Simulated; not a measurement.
**C$_{4}$H$_{7}$FGeS: density, localisation and related maps**

Input

```
crystal:
  periodic: [false, false, false]
  atoms:
    - symbol: C
      position_ang: [-0.685547, -0.392070, 0.583821]
    - symbol: C
      position_ang: [-1.919453, -0.839828, 1.310657]
    - symbol: C
      position_ang: [-3.106629, -0.207034, 1.286637]
    - symbol: C
      position_ang: [-2.900003, 0.702032, -1.356601]
    - symbol: F
      position_ang: [-1.025608, -1.480204, -2.226094]
    - symbol: Ge
      position_ang: [-1.055443, 0.020039, -1.304530]
    - symbol: S
      position_ang: [-3.484487, 1.231852, 0.307844]
    - symbol: H
      position_ang: [-0.002379, 0.930088, -1.974352]
    - symbol: H
      position_ang: [-0.321794, 0.563384, 1.007078]
    - symbol: H
      position_ang: [0.132614, -1.121510, 0.663992]
    - symbol: H
      position_ang: [-1.848734, -1.752742, 1.913006]
    - symbol: H
      position_ang: [-3.939484, -0.567449, 1.898029]
    - symbol: H
      position_ang: [-2.975436, 1.591978, -1.998354]
    - symbol: H
      position_ang: [-3.566638, -0.075284, -1.760686]
basis:
  gaussian: {orbitals: def2-SVPD}
total_charge: 0
magnetization: {spin_polarized: false, initial_magnetization: 0}
hamiltonian: {xc: {name: PBE0}}
output: {forces: true, orbitals: {seedname: orbitals}}
```

Run with:

```sh
dft run input.yaml --threads 4 --pin off --max-ram 7830MiB --events-out events.jsonl --progress --plain --runs-dir runs
```

Geometry: B3LYP/def2-SVP.

These are results of an electronic-structure code, isolated molecule in a Gaussian basis; Kohn-Sham density functional theory, functional PBE0, not measurements.

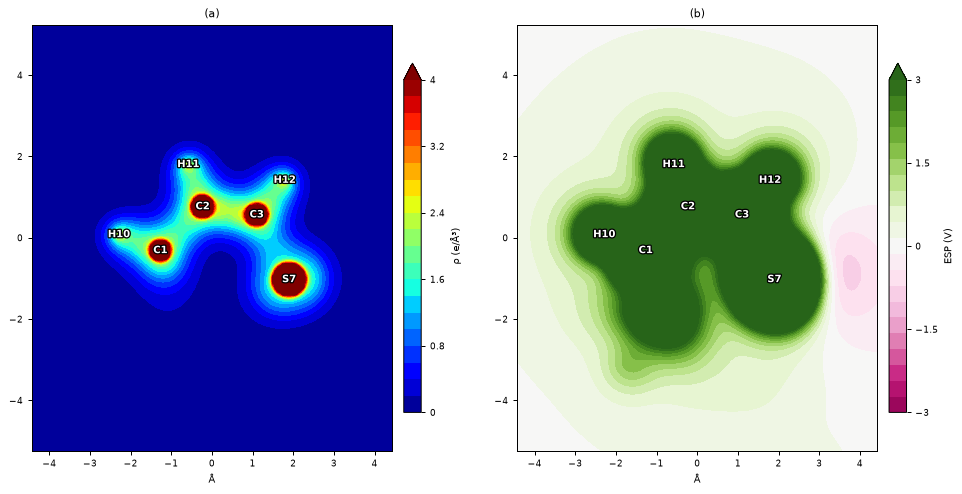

Figure 1. (a) electron density; (b) molecular electrostatic potential on the plane of atoms S7, C3 and H12.

Describe what can be read from this map.

Answer. Atoms in the plane: C, S and H. C–C (1.35 Å): the density is about 2.2 e/Å³ at the midpoint. C–S (1.78 Å): the density is about 1.3 e/Å³ at the midpoint. C–H (1.09 Å): the density is about 2 e/Å³ at the midpoint. C–C (1.50 Å): the density is about 1.7 e/Å³ at the midpoint. In this plane, outside the dense part of the molecule, the potential is most negative (−0.8 V) near S7.

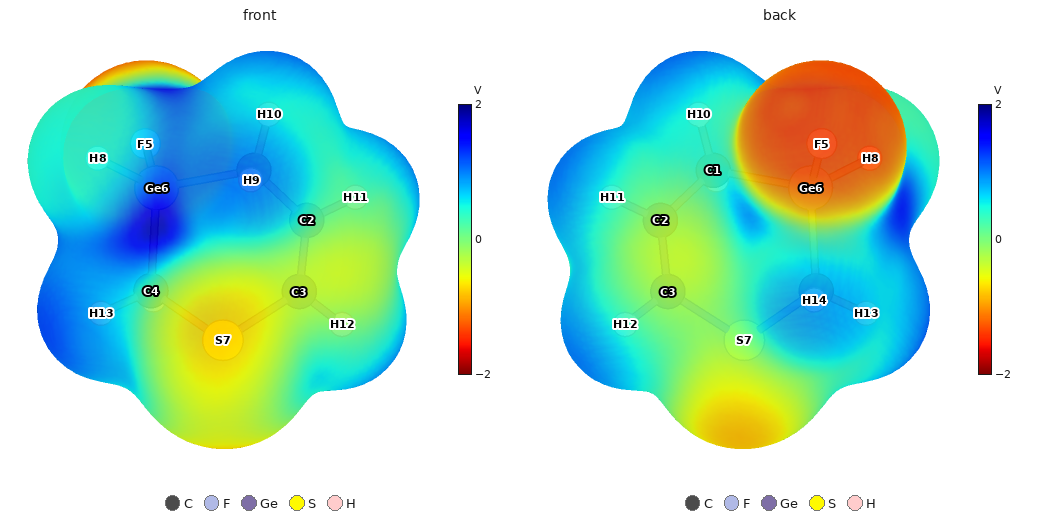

Figure 2. The molecular electrostatic potential painted on the density surface at 0.002 e/bohr³, seen from the front and from behind; the colour scale runs from red (negative) to blue (positive).

Describe the electrostatic potential map.

Answer. The most negative region (about −1.4 V) lies over F5, the most positive (about +1.6 V) over Ge6.

What dipole moment does the calculation give?

Answer. Its dipole moment is 1.35 D.

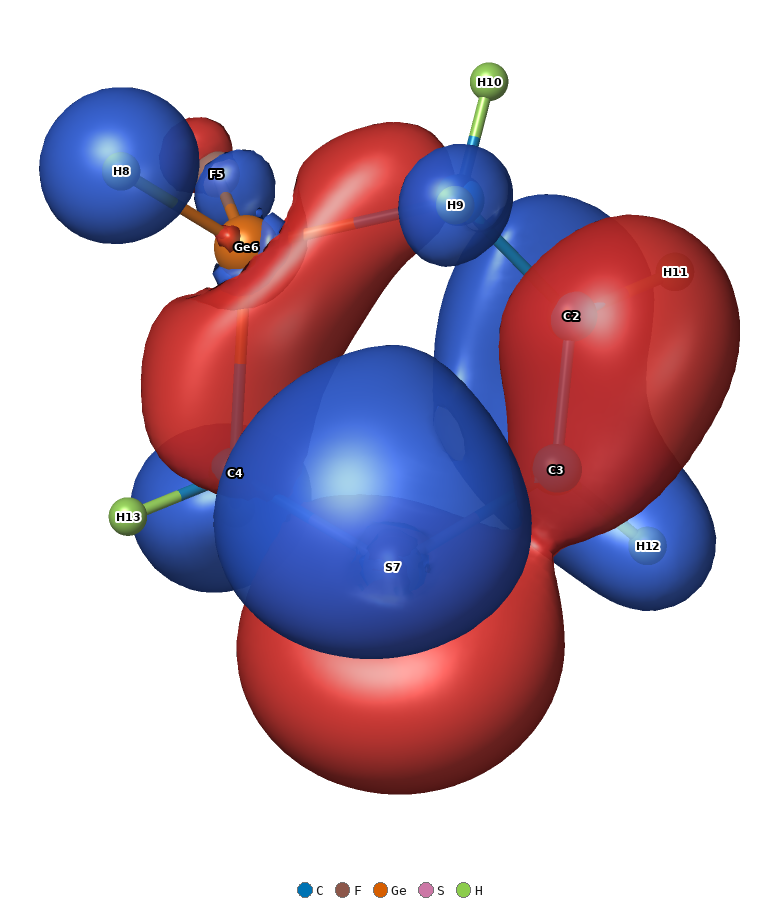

Figure 3. The HOMO at ±0.06 Å⁻³ᐟ² (blue and red are the two phases), seen across its widest extent.

Where does this orbital lie, and at what energy?

Answer. Its weight (Hirshfeld) is mainly on S7 (about 55 %), C2 (about 15 %) and C3 (about 10 %). Its energy is −6.48 eV.

Cost: the run behind this (14 atoms in its input) needed 8.7 s (wall time) on 4 threads of Arm Neoverse V1. The host was shared, and the program was a development build.
